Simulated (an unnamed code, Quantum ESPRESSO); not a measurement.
# 1T-CoClI, 1 layer: simulated STM images, part 5 of 5

Wanted: constant-height and constant-current maps of 1T-CoClI, 1 layer.

Quantum ESPRESSO 7.5; plane-wave DFT, PBE, GBRV ultrasoft pseudopotentials; geometry and cross-check by the unnamed code with PAW datasets.

So far. Step 2 (Relaxation with the unnamed code): The relaxation lowers the energy by 127 meV an atom. Step 4 (Electrostatic potential): The vacuum slopes by 66 meV/Å, alike on both sides: the field of the images of an uncorrected polar slab, so these levels are no clean work functions.

### Step 12. Ground state, with smearing = fd and degauss = 0.1

One more run, with a changed input.

scf.bad.in

```
&control
  prefix = 'scf.bad'
  outdir = './out'
  pseudo_dir = './pseudo'
  calculation = 'scf'
  tprnfor = .true.
/
&system
  ibrav = 0
  nat = 3
  ntyp = 3
  ecutwfc = 40
  ecutrho = 200
  occupations = 'smearing'
  smearing = 'fd'
  degauss = 0.1
  nspin = 2
  starting_magnetization(2) = 0.5
/
&electrons
  conv_thr = 1e-07
  mixing_beta = 0.4
  electron_maxstep = 50
  mixing_mode = 'local-TF'
/
ATOMIC_SPECIES
  I   126.9045  i_pbe_v1.uspp.F.UPF
  Co  58.9332  co_pbe_v1.2.uspp.F.UPF
  Cl  35.4500  cl_pbe_v1.4.uspp.F.UPF
CELL_PARAMETERS angstrom
  3.58520100001537 0.00000000000000 0.00000000000000
  -1.79260050000769 3.10487514368669 0.00000000000000
  0.00000000000000 0.00000000000000 18.47932264390000
ATOMIC_POSITIONS crystal
  I   0.666666666667 0.333333333333 0.419931561794
  Co  0.000000000000 0.000000000000 0.515763202579
  Cl  0.333333333333 0.666666666667 0.582987421027
K_POINTS automatic
  12 12 1 0 0 0
```

On the command line:

```sh
$ OMP_NUM_THREADS=1 mpirun -n 4 pw.x -nk 4 -in scf.bad.in > scf.bad.out
```

The log of the run:

```text
[banner, memory and clock lines left out]
Program PWSCF v.7.5 starts
[citation notice left out]

[...]
Message from routine setup:
[...]
bravais-lattice index     =            0
     lattice parameter (alat)  =       6.7750  a.u.
     unit-cell volume          =    1388.1625 (a.u.)^3
     number of atoms/cell      =            3
     number of atomic types    =            3
     number of electrons       =        31.00
     number of Kohn-Sham states=           20
     kinetic-energy cutoff     =      40.0000  Ry
     charge density cutoff     =     200.0000  Ry
     scf convergence threshold =      1.0E-07
     mixing beta               =       0.4000
     number of iterations used =            8  local-TF  mixing
     Exchange-correlation=  SLA  PW   PBX  PBC
                           (   1   4   3   4   0   0   0)

[...]
PseudoPot. # 1 for I  read from file:
     ./pseudo/i_pbe_v1.uspp.F.UPF
     Pseudo is Ultrasoft + core correction, Zval =  7.0
     Generated by new atomic code, or converted to UPF format
     Using radial grid of  893 points,  6 beta functions with:
                l(1) =   0
                l(2) =   0
                l(3) =   1
                l(4) =   1
                l(5) =   2
                l(6) =   2
     Q(r) pseudized with  8 coefficients,  rinner =    1.500   1.500   1.500
                                                       1.500   1.500

     PseudoPot. # 2 for Co read from file:
     ./pseudo/co_pbe_v1.2.uspp.F.UPF
     Pseudo is Ultrasoft + core correction, Zval = 17.0
     Generated by new atomic code, or converted to UPF format
     Using radial grid of  863 points,  6 beta functions with:
                l(1) =   0
                l(2) =   0
                l(3) =   1
                l(4) =   1
                l(5) =   2
                l(6) =   2
     Q(r) pseudized with  8 coefficients,  rinner =    1.200   1.200   1.200
                                                       1.200   1.200

     PseudoPot. # 3 for Cl read from file:
     ./pseudo/cl_pbe_v1.4.uspp.F.UPF
     Pseudo is Ultrasoft + core correction, Zval =  7.0
     Generated by new atomic code, or converted to UPF format
     Using radial grid of  909 points,  6 beta functions with:
                l(1) =   0
                l(2) =   0
                l(3) =   1
                l(4) =   1
                l(5) =   2
                l(6) =   2
     Q(r) pseudized with  8 coefficients,  rinner =    1.300   1.300   1.300
                                                       1.300   1.300

     atomic species   valence    mass     pseudopotential
     I                 7.00   126.90450     I ( 1.00)
     Co               17.00    58.93320     Co( 1.00)
     Cl                7.00    35.45000     Cl( 1.00)

     Starting magnetic structure
     atomic species   magnetization
     I               0.000
     Co              0.500
     Cl              0.000

      6 Sym. Ops. (no inversion) found

[...]
number of k points=    19  Fermi-Dirac smearing, width (Ry)=  0.1000
[...]
Dense  grid:    66397 G-vectors     FFT dimensions: (  32,  32, 160)

     Smooth grid:    47547 G-vectors     FFT dimensions: (  27,  27, 144)

     Check: negative core charge=   -0.000007
     Generating pointlists ...
     new r_m :   0.3134 (alat units)  2.1235 (a.u.) for type    1
     new r_m :   0.2778 (alat units)  1.8818 (a.u.) for type    2
     new r_m :   0.2778 (alat units)  1.8818 (a.u.) for type    3

     Initial potential from superposition of free atoms

     starting charge      29.9999, renormalised to      31.0000

     negative rho (up, down):  7.966E-03 8.052E-03
     Starting wfcs are   21 randomized atomic wfcs

     Self-consistent Calculation

     iteration #  1     ecut=    40.00 Ry     beta= 0.40
     Davidson diagonalization with overlap
     ethr =  1.00E-02,  avg # of iterations =  5.9

     negative rho (up, down):  1.497E-02 1.091E-02

     total energy              =    -397.11576043 Ry
     estimated scf accuracy    <       5.94668508 Ry

     total magnetization       =     3.97 Bohr mag/cell
     absolute magnetization    =     4.24 Bohr mag/cell

     iteration #  2     ecut=    40.00 Ry     beta= 0.40
[...]
negative rho (up, down):  1.413E-02 1.039E-02

[...]
total energy              =    -397.73338153 Ry
     estimated scf accuracy    <       0.68805637 Ry

     total magnetization       =     2.74 Bohr mag/cell
     absolute magnetization    =     2.85 Bohr mag/cell

     iteration #  3     ecut=    40.00 Ry     beta= 0.40
[...]
negative rho (up, down):  9.931E-03 7.293E-03

[...]
total energy              =    -397.84999190 Ry
     estimated scf accuracy    <       0.50601503 Ry

     total magnetization       =     2.03 Bohr mag/cell
     absolute magnetization    =     2.15 Bohr mag/cell

     iteration #  4     ecut=    40.00 Ry     beta= 0.40
[...]
negative rho (up, down):  1.000E-02 7.300E-03

[...]
total energy              =    -397.89540228 Ry
     estimated scf accuracy    <       0.43426169 Ry

     total magnetization       =     0.98 Bohr mag/cell
     absolute magnetization    =     1.08 Bohr mag/cell

     iteration #  5     ecut=    40.00 Ry     beta= 0.40
[...]
negative rho (up, down):  8.402E-03 7.179E-03

[...]
total energy              =    -397.96826110 Ry
     estimated scf accuracy    <       0.06141422 Ry

     total magnetization       =     0.35 Bohr mag/cell
     absolute magnetization    =     0.42 Bohr mag/cell

     iteration #  6     ecut=    40.00 Ry     beta= 0.40
[...]
negative rho (up, down):  7.453E-03 7.340E-03

[...]
total energy              =    -397.97490130 Ry
     estimated scf accuracy    <       0.00259845 Ry

     total magnetization       =     0.13 Bohr mag/cell
     absolute magnetization    =     0.18 Bohr mag/cell

[...]
iteration # 13     ecut=    40.00 Ry     beta= 0.40
[...]
negative rho (up, down):  7.404E-03 7.402E-03

[...]
total energy              =    -397.97606550 Ry
     estimated scf accuracy    <       0.00000113 Ry

     total magnetization       =    -0.00 Bohr mag/cell
     absolute magnetization    =     0.00 Bohr mag/cell

     iteration # 14     ecut=    40.00 Ry     beta= 0.40
[...]
negative rho (up, down):  7.406E-03 7.405E-03

[...]
total energy              =    -397.97606591 Ry
     estimated scf accuracy    <       0.00000104 Ry

     total magnetization       =     0.00 Bohr mag/cell
     absolute magnetization    =     0.00 Bohr mag/cell

     iteration # 15     ecut=    40.00 Ry     beta= 0.40
[...]
negative rho (up, down):  7.405E-03 7.405E-03

[...]
total energy              =    -397.97606596 Ry
     estimated scf accuracy    <       0.00000022 Ry

     total magnetization       =     0.00 Bohr mag/cell
     absolute magnetization    =     0.00 Bohr mag/cell

     iteration # 16     ecut=    40.00 Ry     beta= 0.40
[...]
negative rho (up, down):  7.404E-03 7.404E-03

     Magnetic moment per site  (integrated on atomic sphere of radius R)
     atom   1 (R=0.313)  charge=  4.0786  magn=  0.0000
     atom   2 (R=0.278)  charge= 15.2591  magn= -0.0003
     atom   3 (R=0.278)  charge=  5.2434  magn=  0.0000

[...]
End of self-consistent calculation

 ------ SPIN UP ------------

          k = 0.0000 0.0000 0.0000 (  5891 PWs)   bands (ev):

   -96.2802 -59.6174 -59.6138 -59.6138 -17.8111 -15.6292  -7.2036  -5.5217
    -5.5217  -4.5841  -2.8720  -2.8720  -2.6489  -2.6489  -2.5292  -0.7369
    -0.7369   1.9733   3.1681   3.4693

          k = 0.0000 0.0962 0.0000 (  5905 PWs)   bands (ev):

   -96.2802 -59.6174 -59.6140 -59.6138 -17.7783 -15.5669  -7.1442  -5.6928
    -5.5293  -4.4907  -3.2772  -3.0665  -2.7543  -2.5031  -2.3322  -1.0554
    -0.8091   2.1973   3.3128   3.5781

[...]
the Fermi energy is    -0.7220 ev

!    total energy              =    -397.97606602 Ry
     estimated scf accuracy    <       0.00000005 Ry
     smearing contrib. (-TS)   =      -0.85165661 Ry
     internal energy E=F+TS    =    -397.12440940 Ry

     The total energy is F=E-TS. E is the sum of the following terms:
     one-electron contribution =   -1343.75973263 Ry
     hartree contribution      =     673.90431605 Ry
     xc contribution           =     -90.43312675 Ry
     ewald contribution        =     363.16413393 Ry

     total magnetization       =    -0.00 Bohr mag/cell
     absolute magnetization    =     0.00 Bohr mag/cell

     convergence has been achieved in  16 iterations

     negative rho (up, down):  7.404E-03 7.404E-03

     Forces acting on atoms (cartesian axes, Ry/au):

     atom    1 type  1   force =     0.00000000    0.00000000   -0.03554682
     atom    2 type  2   force =     0.00000000   -0.00000000    0.01317675
     atom    3 type  3   force =     0.00000000    0.00000000    0.02237007

     Total force =     0.044018     Total SCF correction =     0.000959

[...]
```

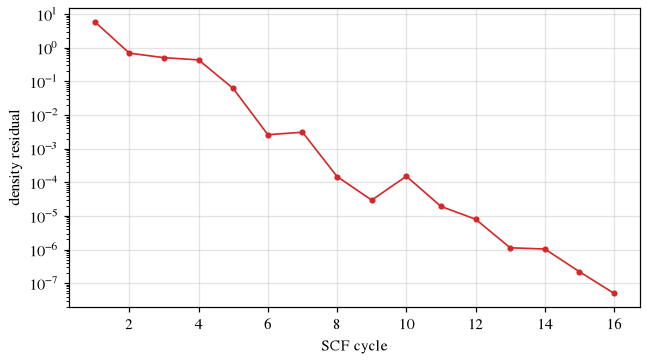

Residual by cycle in this run.

The SCF loop closed, but a setting was changed on purpose, so the numbers serve as a test and not as the result.

The fault put into the input: a smearing typed in eV where Ry are read (system.smearing = "fd" and system.degauss = 0.1).

Beside the run it was changed from:

```
        quantity   this run  unchanged run  difference
free energy (eV)  -5414.740      -5407.881        -6.9
  SCF iterations         16             17
```

The free energy moves by -2.3e+03 meV an atom.

The free energy holds the smearing's entropy term, so it moves with degauss by construction.

The run ended in another spin state (0.0 against 2.7 μB), which enters every difference below and above.

### Step 13. Outcome

| Property | Result |
| --- | --- |
| corrugation, -1 to 0 eV, current set at 2.5 Å | 0.62 Å |
| corrugation, 0 to 1 eV, current set at 2.5 Å | 0.89 Å |
| corrugation, 0 to 2.2 eV, current set at 2.5 Å | 0.44 Å |

The largest range of heights, 0.89 Å, belongs to the window 0 to 1 eV. For filled states (-1 to 0 eV) the brightest point lies 0.2 Å, in the plane, from a top Cl atom, and the map's contrast (largest over least) is 7.4. For empty states (0 to 1 eV) the brightest point lies 0.1 Å, in the plane, from a top Cl atom, and the map's contrast (largest over least) is 4.3. Corrugations from the two codes differ by at most 0.09 Å. The images are Tersoff-Hamann maps for an s-wave tip at heights below those of a real microscope, with no tip-induced band bending. Spin-orbit coupling is left out; depending on the atoms that carry the levels of interest, it can split and shift them by tens to hundreds of meV.

[Logs are printed without paths, hosts, clocks, repeated set-up lines and the standing remarks that a program may print on its own settings, such as how far it seeks lower states.]

[Hosts, paths, dates, database ids (printed as entryN), source tags and the programs' standing remarks are cut or masked in the printed files.]

[Maps of the electrostatic potential energy from the unnamed code leave out the sawtooth potential of an applied field or a dipole correction, so their vacuum need not be flat; planar profiles and work functions include it.]
